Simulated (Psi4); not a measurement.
**SnSe (SMILES [Se][Sn]): B97-3/def2-SVP (density fitting, core potential)**

What is the energy change on altering one bond length of SnSe at B97-3/def2-SVP (density fitting, core potential)? 

The results are computed with Psi4 1.11.

4 further runs of the same task are left out: 1 that didn't finish, 3 set aside as unsound or not needed.

### 1 The structure to begin with

The species is SnSe (2 atoms), meant as a singlet with charge 0. As SMILES, `[Se][Sn]`. The shape comes from GFN2-xTB, which is rough for such elements, and wasn't checked as a minimum.

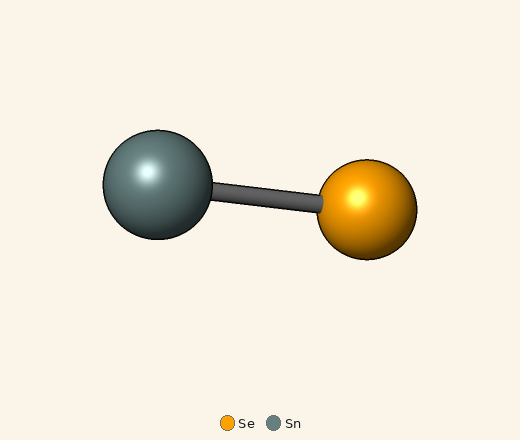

The structure, seen from a chosen angle (selenium orange, tin teal).

### 2 The energy at B97-3/def2-SVP (density fitting, core potential)

input.json reads:

```json
{
 "schema_name": "qcschema_input",
 "schema_version": 1,
 "molecule": {
  "schema_name": "qcschema_molecule",
  "schema_version": 2,
  "symbols": ["Se", "Sn"],
  "geometry": [0.0, 0.0, 0.0, 0.0, 0.0, 4.41882219],
  "molecular_charge": 0,
  "molecular_multiplicity": 1
 },
 "driver": "energy",
 "model": {
  "method": "b97-3",
  "basis": "def2-SVP"
 },
 "keywords": {
  "scf_type": "disk_df"
 }
}
```

On the command line:

```
$ psi4 --qcschema input.json -n 1 --memory 1600MB
```

stdout:

```text
[...]
    !!!  WARNING: ECP capability is in beta. Please check occupations closely.  !!!
[...]
  Running in c2v symmetry.
[...]
  Nuclear repulsion =  169.275876656172983
[...]
  Multiplicity = 1
[...]
  Nalpha       = 28
  Nbeta        = 28
[...]
    Number of basis functions: 58
[...]
   @DF-RKS iter   1: -2614.46785154929285   -2.89451e+00   6.04441e-02 DIIS/ADIIS
[...]
   @DF-RKS iter  10: -2615.45324764039560   -2.53799e-08   5.14263e-07 DIIS
[...]
    Orbital Energies [Eh]
    ---------------------
    Doubly Occupied:
       1A1  -454.290191     2A1   -58.238250     3A1   -52.241420
       1B2   -52.241312     1B1   -52.241312     4A1    -7.884508
       5A1    -5.805014     2B2    -5.803317     2B1    -5.803317
       6A1    -5.190752     3B1    -3.521111     3B2    -3.521111
       7A1    -3.512812     8A1    -2.125716     4B2    -2.124613
       4B1    -2.124613     1A2    -2.123205     9A1    -2.123169
      10A1    -1.074973     2A2    -1.074972    11A1    -1.070787
       5B1    -1.068171     5B2    -1.068171    12A1    -0.668184
      13A1    -0.438914    14A1    -0.264408     6B1    -0.255219
       6B2    -0.255219
[...]
  @DF-RKS Final Energy: -2615.45324764039560
   => Energetics <=
    Nuclear Repulsion Energy =            169.2758766561729828
    One-Electron Energy =               -4058.8004200607038001
    Two-Electron Energy =                1351.5479597223495603
    DFT Exchange-Correlation Energy =     -77.4766639582142886
    Empirical Dispersion Energy =           0.0000000000000000
    VV10 Nonlocal Energy =                  0.0000000000000000
    Total Energy =                      -2615.4532476403960572
[...]
 Multipole Moments:
 ------------------------------------------------------------------------------------
     Multipole            Electronic (a.u.)      Nuclear  (a.u.)        Total (a.u.)
 ------------------------------------------------------------------------------------
 L = 1.  Multiply by 2.5417464519 to convert [e a0] to [Debye]
 Dipole X            :          0.0000000            0.0000000            0.0000000
 Dipole Y            :          0.0000000            0.0000000            0.0000000
 Dipole Z            :         52.4771743          -51.2719196            1.2052547
 Magnitude           :                                                    1.2052547
[...]
```

The result, in JSON:

```text
{
 "driver": "energy",
 "model": {
  "method": "b97-3",
  "basis": "def2-SVP"
 },
 "success": true,
 "return_result": -2615.4532476403956,
 "properties": {
  "calcinfo_nbasis": 58,
  "calcinfo_nmo": 58,
  "calcinfo_nalpha": 28,
  "calcinfo_nbeta": 28,
  "calcinfo_natom": 2,
  "nuclear_repulsion_energy": 169.275876656173,
  "return_energy": -2615.4532476403956,
  "scf_one_electron_energy": -4058.800420060704,
  "scf_two_electron_energy": 1351.5479597223496,
  "scf_xc_energy": -77.47666395821429,
  "scf_dipole_moment": [0.0, 0.0, 1.20525470813552],
  "scf_total_energy": -2615.4532476403956,
  "scf_iterations": 10
 }
}
```

It took 1.9 s on 1 thread of AMD EPYC 9R45 (Zen 5), shared host; peak memory 0.27 GiB.

### 3 The distorted shape at the same level

sesn.py reads:

```python
import psi4

psi4.set_memory(1600000000)
psi4.set_num_threads(1)
psi4.core.set_output_file('run.log', False)

geom = psi4.geometry("""
0 1
Se     0.000000     0.000000     0.233840
Sn     0.000000     0.000000     2.338340
units angstrom
""")

options = {'scf_type': 'disk_df'}
psi4.set_options(options)

energy_value = psi4.energy('b97-3/def2-SVP')
print('E =', round(energy_value, 9))
for k, v in sorted(psi4.core.scalar_variables().items()):
    print(f'{k:45s} {v:18.10f}')
```

On the command line:

```
$ python sesn.py
```

run.log:

```text
[...]
    !!!  WARNING: ECP capability is in beta. Please check occupations closely.  !!!
[...]
  Running in c2v symmetry.
[...]
  Nuclear repulsion =  188.084843706894759
[...]
  Multiplicity = 1
[...]
  Nalpha       = 28
  Nbeta        = 28
[...]
    Number of basis functions: 58
[...]
   @DF-RKS iter   1: -2614.55153409520108   -2.59544e+00   5.93283e-02 DIIS/ADIIS
[...]
   @DF-RKS iter  10: -2615.42244699695584   -1.35196e-09   7.44172e-08 DIIS
[...]
    Orbital Energies [Eh]
    ---------------------
    Doubly Occupied:
       1A1  -454.295983     2A1   -58.246558     1B2   -52.249422
       1B1   -52.249422     3A1   -52.249288     4A1    -7.894761
       5A1    -5.816068     2B2    -5.813375     2B1    -5.813375
       6A1    -5.181176     3B1    -3.510910     3B2    -3.510910
       7A1    -3.505970     8A1    -2.137685     4B2    -2.135530
       4B1    -2.135530     1A2    -2.133368     9A1    -2.133335
      10A1    -1.073240    11A1    -1.064770     2A2    -1.064766
       5B1    -1.061868     5B2    -1.061868    12A1    -0.701069
      13A1    -0.432117     6B1    -0.278215     6B2    -0.278215
      14A1    -0.260052
[...]
  @DF-RKS Final Energy: -2615.42244699695584
   => Energetics <=
    Nuclear Repulsion Energy =            188.0848437068947590
    One-Electron Energy =               -4096.0498993385936046
    Two-Electron Energy =                1370.0806353187515469
    DFT Exchange-Correlation Energy =     -77.5380266840083436
    Empirical Dispersion Energy =           0.0000000000000000
    VV10 Nonlocal Energy =                  0.0000000000000000
    Total Energy =                      -2615.4224469969558413
[...]
 Multipole Moments:
 ------------------------------------------------------------------------------------
     Multipole            Electronic (a.u.)      Nuclear  (a.u.)        Total (a.u.)
 ------------------------------------------------------------------------------------
 L = 1.  Multiply by 2.5417464519 to convert [e a0] to [Debye]
 Dipole X            :          0.0000000            0.0000000            0.0000000
 Dipole Y            :          0.0000000            0.0000000            0.0000000
 Dipole Z            :         46.9164459          -46.1445960            0.7718499
 Magnitude           :                                                    0.7718499
[...]
```

The script printed:

```text
E = -2615.422446997
CURRENT ENERGY                                  -2615.4224469970
CURRENT REFERENCE ENERGY                        -2615.4224469970
DD SOLVATION ENERGY                                 0.0000000000
DFT FUNCTIONAL TOTAL ENERGY                     -2615.4224469970
DFT TOTAL ENERGY                                -2615.4224469970
DFT VV10 ENERGY                                     0.0000000000
DFT XC ENERGY                                     -77.5380266840
GRID ELECTRONS ALPHA                               27.9999901307
GRID ELECTRONS BETA                                27.9999901307
GRID ELECTRONS TOTAL                               55.9999802614
NUCLEAR REPULSION ENERGY                          188.0848437069
ONE-ELECTRON ENERGY                             -4096.0498993386
PCM POLARIZATION ENERGY                             0.0000000000
PE ENERGY                                           0.0000000000
SCF ITERATION ENERGY                            -2615.4224469970
SCF ITERATIONS                                     10.0000000000
SCF TOTAL ENERGY                                -2615.4224469970
TWO-ELECTRON ENERGY                              1370.0806353188
XC GRID RADIAL POINTS                              75.0000000000
XC GRID SPHERICAL POINTS                          302.0000000000
XC GRID TOTAL POINTS                            41416.0000000000
```

Wall time 2.3 s (1 thread of AMD EPYC 9R45 (Zen 5), shared host); peak memory 0.27 GiB.

### 4 What came out

At B97-3/def2-SVP (density fitting, core potential):

| quantity | value |
| --- | --- |
| first shape: total energy | -2615.45325 Eh |
| first shape: dipole moment | 3.06 D |
| first shape: HOMO energy | -6.94 eV |
| first shape: LUMO energy | -2.30 eV |
| first shape: HOMO–LUMO gap | 4.64 eV |
| distorted shape: total energy | -2615.42245 Eh |
| distorted shape: dipole moment | 1.96 D |
| distorted shape: HOMO energy | -7.08 eV |
| distorted shape: LUMO energy | -1.84 eV |
| distorted shape: HOMO–LUMO gap | 5.24 eV |
| energy change with the Se1–Sn2 bond shortened from 2.338 to 2.105 Å | 0.838 eV |

**Reading.** With the Se1–Sn2 bond shortened from 2.338 to 2.105 Å the energy rises by 0.84 eV (80.9 kJ/mol). The first shape isn't relaxed at this level, so the change isn't measured from a minimum.
